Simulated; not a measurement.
## What other settings do to the phonons of HgO (model cell, started as CsCl type)

Aim: a phonon run on HgO (model cell, started as CsCl type) at the usual settings, then tests of other inputs against it.

Program: an electronic-structure code. Level of theory: DFT PBEsol, scalar-relativistic, plane waves, PAW; PAW set soft_1. Results are calculated unless marked as measured.

The structure was built from a prototype and need not be the compound's stable phase.

## (1) Set-up

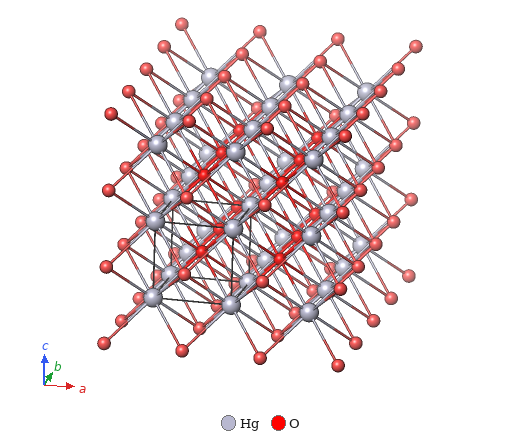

Start, viewed slightly off an axis; mercury light grey, oxygen red. 2×3×2 cells are drawn. Some periodic images of atoms are drawn too.

## (2) Zone-centre response

The cell comes from relaxations at this level that are not shown. The zone centre comes first: it holds the modes that light can see, as far as symmetry allows. No field response is asked, since the mesh shows no gap.

input.yaml reads:

```yaml
crystal:
  lattice:
    - [2.9630281283, 0.0, 0.0]
    - [0.0, 2.9630281283, 0.0]
    - [0.0, 0.0, 2.9630281283]
  atoms:
    - { symbol: Hg, position: [0.0, 0.0, 0.0] }
    - { symbol: O, position: [0.5, 0.5, 0.5] }
kpoints:
  mp_grid: { grid: [16, 16, 16] }
hamiltonian:
  xc: pbesol
  pseudopotentials: { kind: paw, paw: { folder: soft_1 }, xc_functional: pbe }
scf:
  occupations: { method: methfessel_paxton, width: 0.2 }
output:
  eigenvalues: true
phonons:
  method: dfpt
```

Started as:

```bash
$ dft run input.yaml --threads 4 --pin off --max-ram 10240MiB --backend cpu --events-out ev --progress --plain --runs-dir out
```

Numbers of over 12 decimals in the logs are rounded to 6 here.

Log:

```text
Engine: dft, aarch64-unknown-linux-gnu
Pseudopotentials: kind: paw
Pseudopotential: Hg, paw, valence charge 20, recommended cutoff 420 eV (normal), soft_1/Hg.paw
Pseudopotential: O, paw, valence charge 6, recommended cutoff 420 eV (normal), soft_1/O.paw
Functional definition: PBEsol
  exchange = pbesol_x
  correlation = pbesol_c
Crystal: 2 atoms, lattice volume = 26.014 Å³
Basis set: ecut = 420 eV, 485 PW (Γ), exchange–correlation on 40×40×40 points (8 copies of the dense FFT grid, shifted against one another)
Bands: 17, of which v1, the nominal top of the filled ones, is band 13 counted from 1 (12 counted from 0)
Symmetry: 48 space group operations
k-points: 405 of 4096 (irreducible under 8 space group operations, time reversal used)
Non-local potential: Hg, projectors of the file, l = 0: 3, l = 1: 2, l = 2: 2, l = 3: 1
Non-local potential: O, projectors of the file, l = 0: 2, l = 1: 2, l = 2: 1
PAW form: soft (Blöchl's): semilocal exchange-correlation on the pseudo side does not see the compensation charge
PAW frozen core: Hg, regenerated for the run's functional, and the local potential with it (the file was generated under x = pbe(κ = 0.804, μ = 0.219515), c = pbe(β = 0.066725))
PAW frozen core: O, regenerated for the run's functional, and the local potential with it (the file was generated under x = pbe(κ = 0.804, μ = 0.219515), c = pbe(β = 0.066725))
PAW one-centre angular grid: Hg, 590 points (default); XC on 64 Gauss nodes
PAW one-centre angular grid: O, 110 points (default); XC on 64 Gauss nodes
Initial density: superposition of atomic densities (chi_scale 0.1, normalization cell, long waves kept (reshape's long-wave potential 0.00 eV rms))
Initial wavefunctions: pseudopotential atomic-orbital guess
Functional: x = pbesol(κ = 0.804, μ = 0.123457), c = pbesol(β = 0.046)
SCF iter   1: F=—  HF=-14228.360251 eV  |F-HF|=—  |Δ(HF+E_count)|=         —  Δρ=8.06e-2  dr2=1.13e0  ethr=3.10e-3  ⟨swp⟩=4.2  Hψ=28623  notcnv=0
preconditioner: auto → none  [metal: Δε(μ)=0.020 eV  Ē_g=14.734 eV  σ=0.200 eV  W_gap=0.08  n_scr=6 (ndim 8)  ℏωp=30.9 eV  f_vac=0.000  D(μ)=0.63/eV (n_scr^D=0)  sad-step TF]
SCF iter   2: F=—  HF=-14228.152711 eV  |F-HF|=—  |Δ(HF+E_count)|=   2.08e-1  S|Δr|=    0.00e0  Δρ=4.15e-2  dr2=2.93e-1  ethr=3.10e-3  ⟨swp⟩=2.0  Hψ=11685  notcnv=0
SCF iter   3: F=—  HF=-14228.110002 eV  |F-HF|=—  |Δ(HF+E_count)|=   4.27e-2  S|Δr|=    0.00e0  Δρ=3.97e-3  dr2=1.96e-3  ethr=1.13e-3  ⟨swp⟩=2.1  Hψ=9532  notcnv=0
SCF iter   4: F=—  HF=-14228.110568 eV  |F-HF|=—  |Δ(HF+E_count)|=   5.66e-4  S|Δr|=    0.00e0  Δρ=1.14e-3  dr2=2.13e-4  ethr=7.55e-6  ⟨swp⟩=2.0  Hψ=12843  notcnv=0
SCF iter   5: F=—  HF=-14228.110603 eV  |F-HF|=—  |Δ(HF+E_count)|=   3.48e-5  S|Δr|=    0.00e0  Δρ=1.86e-4  dr2=2.71e-6  ethr=8.18e-7  ⟨swp⟩=2.4  Hψ=11581  notcnv=0
SCF iter   6: F=—  HF=-14228.110594 eV  |F-HF|=—  |Δ(HF+E_count)|=   9.18e-6  S|Δr|=    0.00e0  Δρ=3.13e-5  dr2=9.09e-8  ethr=1.04e-8  ⟨swp⟩=2.2  Hψ=9495  notcnv=0
SCF iter   7: F=—  HF=-14228.110594 eV  |F-HF|=—  |Δ(HF+E_count)|=   7.70e-8  S|Δr|=    0.00e0  Δρ=2.60e-6  dr2=8.40e-10  ethr=3.50e-10  ⟨swp⟩=2.3  Hψ=8981  notcnv=0
SCF iter   8: F=-14228.110594 eV  HF=-14228.110594 eV  |F-HF|=3.64e-12  |Δ(HF+E_count)|=  4.58e-10  S|Δr|=    0.00e0  Δρ=1.04e-7  dr2=9.86e-13  ethr=1.00e-12  ⟨swp⟩=4.0  Hψ=33181  notcnv=0
SCF 1 converged in 8 iterations: F = -14228.110594 eV  dr2 = 9.86e-13
  greatest PAW one-centre occupation: 1.000 electrons in one spin orbital (limit 2), on the Hg atom at site 0 (counted from 0), in its partial waves of l = 0
DFPT response loops at Γ: preconditioner auto → Kerker (q_TF=auto, 2.728 Å⁻¹) (partly filled bands, converged f_vac=0.000); β = 1.00, the filter's whole step (`scf.mixing.beta` (0.50) is not read by the response loops under this deck's `scf.mixing.preconditioner`; to damp them name `kerker` or `kerker_dos`, under which they read `scf.mixing.beta`, and type it under 1.00, their step now; both keys bind the ground state too); Broyden in place of MSR1
SCF converged after 8 iterations
Stability not checked: this state was not tested for a lower state beside it, because cold or Methfessel-Paxton smearing, or corrected tetrahedra, fill the levels in a way that the test cannot read (fill_not_monotonic; see scf.lower_state_search)
Free energy (F): -14228.110594 eV
Harris-Foulkes:  -14228.110594 eV  (|F-HF|=3.64e-12)
Internal energy: -14228.116051 eV  (E = F + TS)
E sigma→0 (E₀):  -14228.111958 eV
Entropy (-TS):   0.005457 eV (2.728 meV/atom)
Fermi energy:    14.743892 eV
--- Per-component energies (eV) ---
  E_band       = -320.799512
  E_kinetic    = 739.700649
  E_local      = -2411.550390  (includes V_loc(G=0)·N_el)
  E_nonlocal   = 140.666693
  E_hartree    = 1022.800624
  E_xc         = -278.133074
  E_vxc        = -337.805950  (∫ρ·V_xc dr)
  E_paw        = -9968.378584  (= ΣΔE_a)
  E_vpaw       = -497.412861  (= ΣTr[D̂ρ^β])
  E_aug_tail   = 0.001106  (compensation charges beyond the density's cutoff)
  E_ewald      = -3473.587073
  E_core_change = 0.363998  (= ΣΔE_core)
  E_smearing   = 0.005457  (= −TS)
  E_closure    = 0.000000  (closes the sum)
  Σ components = -14228.110594   (vs F -14228.110594, Δ=0.00e0)
--- Band table (eV; the first three rows and the last of 405) ---
  k-point 0: bands = [... 9 lower, 9.9794, 11.3267, 13.3741, 13.3741, 13.3741, 29.9681, 29.9681, 30.0017]
  k-point 1: bands = [... 9 lower, 9.9824, 11.1195, 13.4434, 13.4434, 13.6086, 28.7719, 29.8908, 29.9769]
  k-point 2: bands = [... 9 lower, 9.9910, 10.7179, 13.6302, 13.6302, 14.1254, 27.4091, 29.6730, 29.8935]
  k-point 404: bands = [... 9 lower, 10.6571, 14.5482, 14.5482, 14.5482, 20.0592, 20.0592, 20.0592, 20.8203]
--- Phonons (Γ-DFPT): 2 representative perturbations + reference, on 405 of 4096 k-points (Σ response iterations 7) ---
  k mesh reduced under 8 symmetry operations, with k and −k counted as one. Each operation leaves every solved perturbation unchanged. A smaller set is not used because it would not reduce the number of displacements times k-points to solve
  ASR residual: 5.945e-5 → 0.000e0 eV/Å²; symmetrization residual: 1.089e-6 eV/Å²
  ASR residual per site (eV/Å²): 5.95e-5 4.57e-5
  Γ frequencies (cm⁻¹): 0.00 0.00 0.00 86.03 86.03 86.03
  non-analytic LO–TO correction: not included (Born effective charges unavailable; polar crystals: no LO–TO splitting at Γ)
```

The job ended after 11 s (4 threads of Arm Neoverse V1, shared host; peak memory 0.72 GiB).

Numbers from this step:

| Property | Result |
| --- | --- |
| volume per atom | 13.01 Å³ |
| gap on the k-mesh | 0 eV |
| sum-rule residual before enforcement | 5.95e-5 eV/Å² |
| point group | m-3m |
| highest optical mode at the zone centre (no LO-TO term) | 86.03 cm⁻¹ |
| lowest optical zone-centre mode | 86.03 cm⁻¹ |

Patterns of degenerate modes are one choice out of their space. Modes at Γ, with each element's share of the kinetic energy:

| mode | frequency (cm⁻¹) | symmetry | Hg % | O % |
| --- | --- | --- | --- | --- |
| 1 | 0.0 | acoustic | 93 | 7 |
| 2 | 0.0 | acoustic | 93 | 7 |
| 3 | 0.0 | acoustic | 93 | 7 |
| 4 | 86.0 | T1u | 7 | 93 |
| 5 | 86.0 | T1u | 7 | 93 |
| 6 | 86.0 | T1u | 7 | 93 |

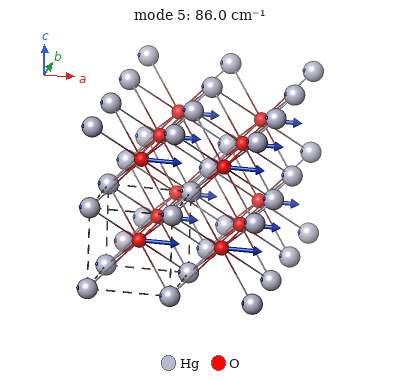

Displacement patterns of mode 5 at Γ; arrows are exaggerated. 2×3×2 cells are drawn. Some periodic images of atoms are drawn too.

Before it was imposed, the acoustic sum rule was missed by 5.9e-5 eV/Å². Small misses are needed for a sound result but don't prove that mesh and cutoff are converged. The lowest optical mode is real, 86.0 cm⁻¹.

## (3) Phonons on a q mesh

Stability and thermal properties need the whole zone. Linear response on a 4×4×4 q mesh gives force constants as far as a supercell of that size would.

Changes to input.yaml since step 2:

```diff
@@ -19 +19,8 @@
   method: dfpt
+  qmesh: [4, 4, 4]
+  temperatures: { t_max: 1000, t_step: 50 }
+  qpath:
+    path:
+      - [[0.0, 0.0, 0.0], [0.0, 0.5, 0.0], [0.5, 0.5, 0.0], [0.0, 0.0, 0.0], [0.5, 0.5, 0.5], [0.0, 0.5, 0.0]]
+      - [[0.5, 0.5, 0.5], [0.5, 0.5, 0.0]]
+    npoints: 10
```

Log:

```text
[...]
Crystal: 2 atoms, lattice volume = 26.014 Å³
Basis set: ecut = 420 eV, 485 PW (Γ), exchange–correlation on 40×40×40 points (8 copies of the dense FFT grid, shifted against one another)
Bands: 17, of which v1, the nominal top of the filled ones, is band 13 counted from 1 (12 counted from 0)
Symmetry: 48 space group operations
k-points: 165 of 4096
[...]
SCF iter   1: F=—  HF=-14228.360248 eV  |F-HF|=—  |Δ(HF+E_count)|=         —  Δρ=8.06e-2  dr2=1.13e0  ethr=3.10e-3  ⟨swp⟩=4.2  Hψ=11693  notcnv=0
[...]
SCF iter   8: F=-14228.110594 eV  HF=-14228.110594 eV  |F-HF|=3.64e-12  |Δ(HF+E_count)|=  3.78e-10  S|Δr|=    0.00e0  Δρ=1.03e-7  dr2=9.39e-13  ethr=1.00e-12  ⟨swp⟩=4.0  Hψ=13491  notcnv=0
SCF 1 converged in 8 iterations: F = -14228.110594 eV  dr2 = 9.39e-13
[...]
iter 1 solved again at ethr=1.51e-8 eV; its pass at ethr=3.10e-3 eV (dr2=3.94e-6 eV) is discarded
SCF iter   1: F=—  HF=-14228.110592 eV  |F-HF|=—  |Δ(HF+E_count)|=         —  Δρ=1.51e-7  dr2=1.79e-12  ethr=1.51e-8  ⟨swp⟩=3.0  Hψ=19564  notcnv=0
eigensolver tolerance schedule: the retry pair's looser diagonalisation over-reported the residual by 2202961.81 of it (diagonalisation noise at an unbounded share of the residual, at the tolerance the schedule requests for it); recorded, not acted on — ethr = c·dr2/N_el stays at c = 1.0e-1
[...]
SCF iter   2: F=—  HF=-14228.110594 eV  |F-HF|=—  |Δ(HF+E_count)|=   1.87e-6  S|Δr|=    0.00e0  Δρ=7.54e-8  dr2=5.56e-13  ethr=1.00e-12  ⟨swp⟩=5.8  Hψ=11167  notcnv=0
SCF iter   3: F=-14228.110594 eV  HF=-14228.110594 eV  |F-HF|=3.64e-12  |Δ(HF+E_count)|=  3.64e-12  S|Δr|=    0.00e0  Δρ=3.36e-8  dr2=8.26e-14  ethr=1.00e-12  ⟨swp⟩=1.0  Hψ=6271  notcnv=0
SCF 2 converged in 3 iterations: F = -14228.110594 eV  dr2 = 8.26e-14
phonons: the bands overlap, so this run is a metal and interpolates without the dipole-dipole term. If the crystal is really an insulator or semiconductor, its LO-TO splitting is missing
NSCF: frozen V_eff on 165 k-points
[...]
DFPT response loops at q = (0, 0, 0) (fractional): preconditioner auto → Kerker (q_TF=auto, 2.728 Å⁻¹) (partly filled bands, converged f_vac=0.000); β = 1.00, the filter's whole step (`scf.mixing.beta` (0.50) is not read by the response loops under this deck's `scf.mixing.preconditioner`; to damp them name `kerker` or `kerker_dos`, under which they read `scf.mixing.beta`, and type it under 1.00, their step now; both keys bind the ground state too); Broyden in place of MSR1
[...]
SCF converged after 8 iterations
[...]
Free energy (F): -14228.110594 eV
[...]
Internal energy: -14228.116051 eV  (E = F + TS)
E sigma→0 (E₀):  -14228.111958 eV
Entropy (-TS):   0.005457 eV (2.728 meV/atom)
Fermi energy:    14.743892 eV
[...]
--- Band table (eV; the first three rows and the last of 165) ---
  k-point 0: bands = [... 9 lower, 9.9794, 11.3267, 13.3741, 13.3741, 13.3741, 29.9681, 29.9681, 30.0017]
  k-point 1: bands = [... 9 lower, 9.9824, 11.1195, 13.4434, 13.4434, 13.6086, 28.7719, 29.8908, 29.9769]
  k-point 2: bands = [... 9 lower, 9.9910, 10.7179, 13.6302, 13.6302, 14.1254, 27.4091, 29.6730, 29.8935]
  k-point 164: bands = [... 9 lower, 10.6571, 14.5482, 14.5482, 14.5482, 20.0592, 20.0592, 20.0592, 20.8203]
--- Phonons (Γ-DFPT): 2 representative perturbations + reference (Σ response iterations 7) ---
  ASR residual: 6.258e-5 → 0.000e0 eV/Å²; symmetrization residual: 5.218e-7 eV/Å²
  ASR residual per site (eV/Å²): 6.26e-5 4.16e-5
  Γ frequencies (cm⁻¹): 0.00 0.00 0.00 86.03 86.03 86.03
--- Phonons (arbitrary-q DFPT): 10 irreducible q on the 4×4×4 mesh ---
  q = [0.0000, 0.0000, 0.0000] (star 1, of the zone-centre solve; hermiticity 2.59e-6, symmetrization 3.54e-11): -0.00 -0.00 0.00 86.03 86.03 86.03
  q = [0.0000, 0.0000, 0.2500] (star 6, 4 solved perturbations in 4032 linear systems a pass and spin channel, the states on 1296 of 4096 k-point pairs; hermiticity 8.09e-8, symmetrization 1.86e-13): -145.69 -145.69 9.66 9.66 99.77 302.64
[...]
q = [0.0000, 0.2500, -0.5000] (star 12, 6 solved perturbations on 1296 of 4096 k-point pairs; hermiticity 9.99e-8, symmetrization 8.73e-10): -240.87 -42.90 70.56 117.59 187.87 341.36
[...]
sum rule: each row above includes the acoustic sum rule's correction from the zone centre's row sums; it moved no ω² by more than (0.84 cm⁻¹)²
  mesh force constants: q→R imaginary residual 2.10e-18; ASR residual 6.258e-5 → 0.000e0 eV/Å²; symmetrization residual 2.887e-15 eV/Å²
  interpolated dispersion: 62 rows × 6 modes
  density of states and harmonic sums: on the 24×24×24 q-mesh, interpolated from the force constants of a 4×4×4 supercell (no non-analytic term)
  largest difference from the sums on the solved wave vectors: F 4.04e-2 eV, S 4.69e-5 and C_V 1.62e-5 eV/K
  zero-point energy: 0.041556 eV/cell   skipped modes (ω ≤ 0): 673, of them read as no rigid motion or as one in doubt: 670 (1.470e0 modes/cell left out, lowest -241.53 cm⁻¹)   left out of the sums: 2.45e-1 of the cell's modes: C_V's classical limit lies that fraction below 3 k_B per atom; for a crystal, a wire or a layer, F and S can be off by more, and a phonons.interpolated_qmesh denser along its periods is the remedy for the sampling
```

The job ended after 5.8 min (4 threads; peak memory 2.4 GiB; 22 min of CPU time).

This step gave:

```
sum-rule residual before enforcement                    : 6.26e-5 eV/Å²
lowest frequency on the path                            : -241.5 cm⁻¹
highest frequency on the path or at a solved wavevector : 370.7 cm⁻¹
lowest mode on the q mesh (acoustic modes at Γ apart)   : -240.9 cm⁻¹
```

Frequencies (cm⁻¹) solved at each irreducible wavevector; negative means imaginary. Frequencies by wavevector, by row:

| q in reciprocal lattice units | star | mode 1 | mode 2 | mode 3 | mode 4 | mode 5 | mode 6 |
| --- | --- | --- | --- | --- | --- | --- | --- |
| 0 0 0 | 1 | 0 | 0 | 0 | 86 | 86 | 86 |
| 0 0 0.25 | 6 | -145.7 | -145.7 | 9.7 | 9.7 | 99.8 | 302.6 |
| 0 0 -0.5 | 3 | -233 | -233 | -20.6 | -20.6 | 140.2 | 370.7 |
| 0 0.25 0.25 | 12 | -196.1 | -29.6 | 70.6 | 94.6 | 230.2 | 279.7 |
| 0 0.25 -0.5 | 12 | -240.9 | -42.9 | 70.6 | 117.6 | 187.9 | 341.4 |
| 0 -0.5 -0.5 | 3 | -240.1 | -56 | 97 | 97 | 303.7 | 303.7 |
| 0.25 0.25 0.25 | 8 | 66.3 | 66.3 | 86.5 | 155.2 | 155.2 | 263.4 |
| 0.25 0.25 -0.5 | 12 | -90.7 | 63 | 67.4 | 105.7 | 171.4 | 311 |
| 0.25 -0.5 -0.5 | 6 | -120.2 | 59.1 | 97.2 | 97.2 | 259.9 | 259.9 |
| -0.5 -0.5 -0.5 | 1 | 98 | 98 | 98 | 192.4 | 192.4 | 192.4 |

Symmetry leaves 10 wavevectors to solve. The lowest mode among them, the acoustic zeros apart, lies at q = (0, 0.25, -0.5) and is imaginary, 240.9i cm⁻¹, so the energy falls along it.

## (4) Test: finite displacements in the unit cell alone

The change under test: finite displacements in the unit cell alone. Against the base run the input also has a cap on SCF iterations.

This step: DFT PBEsol, scalar-relativistic, plane waves, PAW.

input.yaml, the sections that differ from step 3:

```yaml
scf:
  occupations: { method: methfessel_paxton, width: 0.2 }
  max_iter: 60
phonons:
  method: fd
# crystal, kpoints, hamiltonian, output: as in step 3
```

Log:

```text
Error: invalid value for `phonons.supercell`: required by the finite-displacement method on a deck with neither qmesh nor qpoints — the diagonal repeat sets the real-space truncation of the force constants; set supercell: [n1, n2, n3], or qmesh: [n1, n2, n3] to solve the wavevectors of that mesh each in its own smallest supercell, or method: dfpt for the supercell-free response
```

Wall time 0.02 s (4 threads); peak memory 0.031 GiB.

The input was rejected at the start.

The program's message: “Error: invalid value for `phonons.supercell`: required by the finite-displacement method on a deck with neither qmesh nor qpoints — the diagonal repeat sets the real-space truncation of the force cons …”

The fault put into the input: finite displacements without a supercell.

## (5) Test: SCF threshold 1e-07 eV

The change under test: SCF threshold 1e-07 eV. Left out, the threshold of a response run is 1e-10 eV or tighter, since second derivatives need a tighter ground state than energies do; the typed value is looser. Against the base run the input also has a 2×2×2 q mesh.

This step: DFT PBEsol, scalar-relativistic, plane waves, PAW; PAW set soft_1.

input.yaml, the sections that differ from step 4:

```yaml
scf:
  occupations: { method: methfessel_paxton, width: 0.2 }
  convergence: { dr2_threshold: 1.0e-07 }
phonons:
  method: dfpt
  qmesh: [2, 2, 2]
  temperatures: { t_max: 1000, t_step: 50 }
  qpath:
    path:
      - [[0.0, 0.0, 0.0], [0.0, 0.5, 0.0], [0.5, 0.5, 0.0], [0.0, 0.0, 0.0], [0.5, 0.5, 0.5], [0.0, 0.5, 0.0]]
      - [[0.5, 0.5, 0.5], [0.5, 0.5, 0.0]]
    npoints: 10
# crystal, kpoints, hamiltonian, output: as in step 4
```

Log:

```text
[...]
Crystal: 2 atoms, lattice volume = 26.014 Å³
Basis set: ecut = 420 eV, 485 PW (Γ), exchange–correlation on 40×40×40 points (8 copies of the dense FFT grid, shifted against one another)
Bands: 17, of which v1, the nominal top of the filled ones, is band 13 counted from 1 (12 counted from 0)
Symmetry: 48 space group operations
k-points: 165 of 4096
[...]
SCF iter   1: F=—  HF=-14228.360248 eV  |F-HF|=—  |Δ(HF+E_count)|=         —  Δρ=8.06e-2  dr2=1.13e0  ethr=3.10e-3  ⟨swp⟩=4.2  Hψ=11693  notcnv=0
[...]
SCF iter   7: F=-14228.110594 eV  HF=-14228.110594 eV  |F-HF|=5.28e-11  |Δ(HF+E_count)|=   7.70e-8  S|Δr|=    0.00e0  Δρ=2.67e-6  dr2=8.43e-10  ethr=3.48e-10  ⟨swp⟩=5.2  Hψ=14780  notcnv=0
SCF 1 converged in 7 iterations: F = -14228.110594 eV  dr2 = 8.43e-10
[...]
SCF iter   2: F=-14228.110594 eV  HF=-14228.110594 eV  |F-HF|=1.13e-10  |Δ(HF+E_count)|=  9.13e-10  S|Δr|=    0.00e0  Δρ=1.26e-6  dr2=1.40e-10  ethr=3.24e-12  ⟨swp⟩=4.8  Hψ=8926  notcnv=0
SCF 2 converged in 2 iterations: F = -14228.110594 eV  dr2 = 1.40e-10
[...]
SCF converged after 7 iterations
[...]
Free energy (F): -14228.110594 eV
[...]
Internal energy: -14228.116051 eV  (E = F + TS)
E sigma→0 (E₀):  -14228.111958 eV
Entropy (-TS):   0.005457 eV (2.728 meV/atom)
Fermi energy:    14.743909 eV
[...]
--- Band table (eV; the first three rows and the last of 165) ---
  k-point 0: bands = [... 9 lower, 9.9794, 11.3267, 13.3741, 13.3741, 13.3741, 29.9681, 29.9681, 30.0017]
  k-point 1: bands = [... 9 lower, 9.9824, 11.1195, 13.4435, 13.4435, 13.6086, 28.7719, 29.8908, 29.9769]
  k-point 2: bands = [... 9 lower, 9.9910, 10.7179, 13.6302, 13.6302, 14.1254, 27.4091, 29.6730, 29.8935]
  k-point 164: bands = [... 9 lower, 10.6571, 14.5482, 14.5482, 14.5482, 20.0592, 20.0592, 20.0592, 20.8203]
[...]
ASR residual: 2.129e-3 → 0.000e0 eV/Å²; symmetrization residual: 2.564e-8 eV/Å²
  ASR residual per site (eV/Å²): 1.35e-3 2.13e-3
  Γ frequencies (cm⁻¹): 0.00 0.00 0.00 86.03 86.03 86.03
--- Phonons (arbitrary-q DFPT): 4 irreducible q on the 2×2×2 mesh ---
[...]
interpolated dispersion: 62 rows × 6 modes
[...]
```

It took 63 s on 4 threads; peak memory 1 GiB.

Numbers from this step:

```
sum-rule residual before enforcement                  : 0.002129 eV/Å²
lowest frequency on the path                          : -240.0 cm⁻¹
lowest mode on the q mesh (acoustic modes at Γ apart) : -240.1 cm⁻¹
```

Frequencies (cm⁻¹) solved at each irreducible wavevector; negative means imaginary. Frequencies by wavevector, by row:

| q in reciprocal lattice units | star | mode 1 | mode 2 | mode 3 | mode 4 | mode 5 | mode 6 |
| --- | --- | --- | --- | --- | --- | --- | --- |
| 0 0 0 | 1 | 0 | 0 | 0 | 86 | 86 | 86 |
| 0 0 -0.5 | 3 | -233 | -233 | -20.6 | -20.6 | 140.2 | 370.7 |
| 0 -0.5 -0.5 | 3 | -240.1 | -56 | 97 | 97 | 303.7 | 303.7 |
| -0.5 -0.5 -0.5 | 1 | 98 | 98 | 98 | 192.4 | 192.4 | 192.4 |

[end of part 1 of 2]

[Logs are printed without paths, hosts, clocks, repeated set-up lines and the standing remarks that a program may print on its own settings, such as how far it seeks lower states.]

[Hosts, paths, dates, database ids (printed as entryN), source tags and the programs' standing remarks are cut or masked in the printed files.]
